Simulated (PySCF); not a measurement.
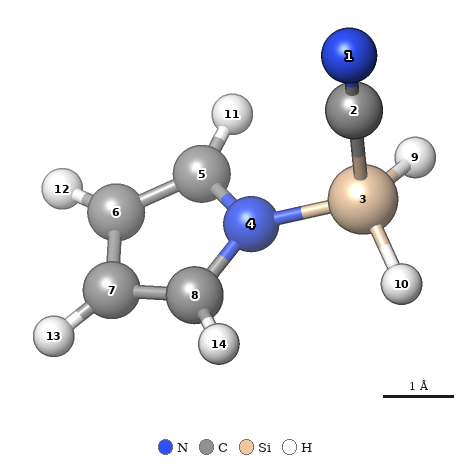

*The structure (ball-and-stick view, seen at a tilt; atoms are numbered from 1 in the order of the input).*

Bond lengths as drawn: C–C 1.36 to 1.42 Å, C–H 1.07 Å, C–N 1.15 to 1.37 Å, C–Si 1.87 Å, H–Si 1.46 Å and N–Si 1.74 Å.

NMR shielding calculation, with input and output: C5H6N2Si

System: C5H6N2Si, SMILES N#C[SiH2]n1cccc1.
Method: common gauge origin BHandHLYP/ANO-RCC-VDZP NMR shielding, non-relativistic, gas phase (PySCF 2.14.0).

Some settings of this run were made unusual or wrong on purpose. The geometry comes from this level: GFN2-xTB. Figures and captions count atoms from 1; the log counts them from 0 in places.

### The input
```
{"job": {"kind": "nmr", "xc": "BHandHLYP", "basis": "ANO-RCC-VDZP", "pop": false, "gauge": [10, 10, 10], "scf": {"max_cycle": 75}}, "charge": 0, "multiplicity": 1}
N     -2.863075     2.480126     0.468338
C     -2.469520     1.423059     0.270171
Si    -1.838408    -0.312175    -0.043959
N     -0.096442    -0.267024    -0.050764
C      0.719827    -0.310246     1.053628
C      2.017024    -0.209945     0.661974
C      2.015045    -0.095557    -0.750550
C      0.716905    -0.131716    -1.149840
H     -2.270917    -1.145814     1.074356
H     -2.283506    -0.720345    -1.372504
H      0.299573    -0.413371     2.034805
H      2.880691    -0.220234     1.297262
H      2.877198    -0.002449    -1.381169
H      0.294927    -0.074781    -2.133916
```

The first line tells a small driver script what to run in PySCF; the rest is the geometry in Å.

Machine: 1 CPU thread, shared host.

Launched with:
```bash
OMP_NUM_THREADS=1 python <driver script> task.json out
```

### Output
```
final grid: 122184 points
cycle   1  E = -592.8321071255  dE =  1.617e+00  |g| = 5.110e-01  |ddm| = 5.461e+00
cycle   2  E = -592.7770210109  dE =  5.509e-02  |g| = 7.540e-01  |ddm| = 1.180e+00
cycle   3  E = -592.9104765892  dE = -1.335e-01  |g| = 9.801e-02  |ddm| = 6.627e-01
cycle   4  E = -592.9122281637  dE = -1.752e-03  |g| = 5.260e-02  |ddm| = 1.280e-01
cycle   5  E = -592.9128710588  dE = -6.429e-04  |g| = 1.041e-02  |ddm| = 4.900e-02
cycle   6  E = -592.9128953144  dE = -2.426e-05  |g| = 3.755e-03  |ddm| = 1.254e-02
cycle   7  E = -592.9128986669  dE = -3.352e-06  |g| = 9.759e-04  |ddm| = 4.272e-03
cycle   8  E = -592.9128988865  dE = -2.196e-07  |g| = 3.256e-04  |ddm| = 1.072e-03
cycle   9  E = -592.9128989147  dE = -2.826e-08  |g| = 9.774e-05  |ddm| = 3.959e-04
cycle  10  E = -592.9128989175  dE = -2.757e-09  |g| = 2.511e-05  |ddm| = 1.266e-04
cycle  11  E = -592.9128989178  dE = -3.340e-10  |g| = 7.294e-06  |ddm| = 5.490e-05
converged SCF energy = -592.9128989178

GIAO shielding tensors (ppm)
atom      isotropic    diamagn.    paramagn.     s11        s22        s33       span
  0 N       65.270     670.826    -605.556   -258.724    -39.673    494.208    752.931
  1 C      199.296     304.692    -105.396    -13.414    145.961    465.340    478.755
  2 Si    -179.917     435.280    -615.197   -625.082   -483.933    569.265   1194.347
  3 N      363.932     442.567     -78.635    -33.056    463.760    661.092    694.148
  4 C      384.832    1024.845    -640.013    -25.370    512.722    667.144    692.514
  5 C      347.137    1203.673    -856.536    -25.879    472.356    594.933    620.812
  6 C      195.722     627.504    -431.782   -116.245    272.938    430.473    546.718
  7 C       16.253     -84.451     100.704   -303.137     50.270    301.626    604.763
  8 H     -111.949    -335.022     223.073   -727.660   -194.020    585.833   1313.493
  9 H     -735.764   -1444.437     708.673  -1208.373  -1125.676    126.757   1335.129
 10 H      288.512     721.664    -433.152   -118.907    407.842    576.602    695.509
 11 H      350.834    1179.169    -828.335    -35.174    522.264    565.410    600.584
 12 H      104.150     242.934    -138.784   -242.089    140.262    414.275    656.364
 13 H     -214.601    -973.321     758.720   -533.905   -332.209    222.312    756.217
```

### What the run reported

- outcome: converged
- total energy: −592.912899 hartree
- HOMO: −7.28 eV
- LUMO: 0.11 eV
- dipole moment: 3.36 D
- isotropic shielding, N: 65.3 to 363.9 ppm
- isotropic shielding, C: 16.3 to 384.8 ppm
- isotropic shielding, Si: −179.9 ppm
- isotropic shielding, H: −735.8 to 350.8 ppm
- wall time: 26 s
- peak memory: 0.68 GiB

### Diagnosis

Some settings of this run were drawn to be unusual or wrong; see gauge = [10, 10, 10]. It converged; results that depend on the unusual settings are not reference values.

Hardware: one thread of Arm Neoverse N1. The machine was shared with other jobs.
